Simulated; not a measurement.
# Neighbours in CaO, shell by shell

CaO, hexagonal, space group P6₃/mmc (No. 194); a = 3.956 Å and c = 4.743 Å. This is the relaxed structure, by PBEsol.

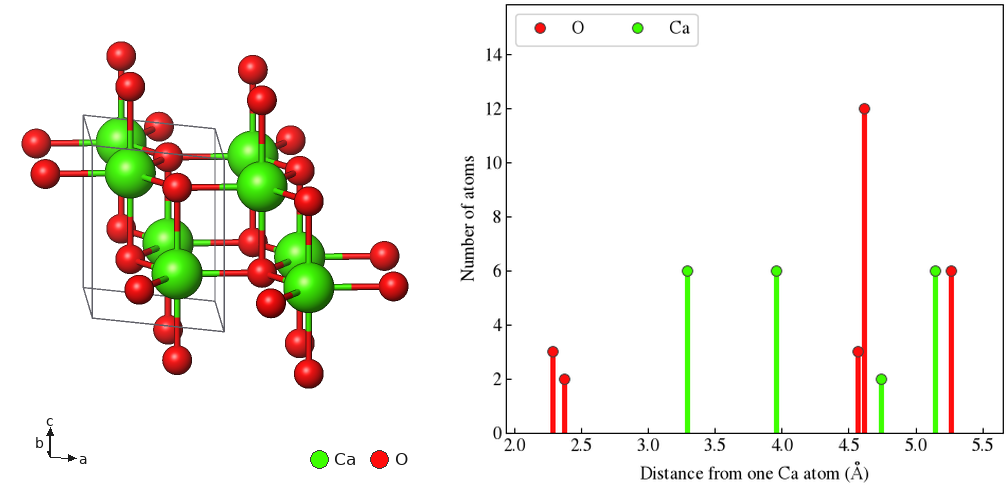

Counting outward from one Ca, the atoms come in shells: 3 O at 2.28 Å, 2 O at 2.37 Å, 6 Ca at 3.29 Å and 6 Ca at 3.96 Å. These are the distances at which a pair distribution function of the crystal peaks. The nearest other Ca atoms lie 3.29 Å away, 1.44 times as far as the first shell.

```
distance (Å)  element  atoms
       2.284        O      3
       2.371        O      2
       3.292       Ca      6
       3.956       Ca      6
       4.568        O      3
       4.612        O     12
       4.743       Ca      2
       5.147       Ca      6
       5.264        O      6
```

The structure was constructed for the calculation and doesn't come from an experiment.

Cost of the run (cell relaxation, PBEsol, CaO, 4 atoms, k-mesh 9×9×6, cutoff 420 eV): 3.8 s of wall time on 4 threads of Arm Neoverse V1, shared host.
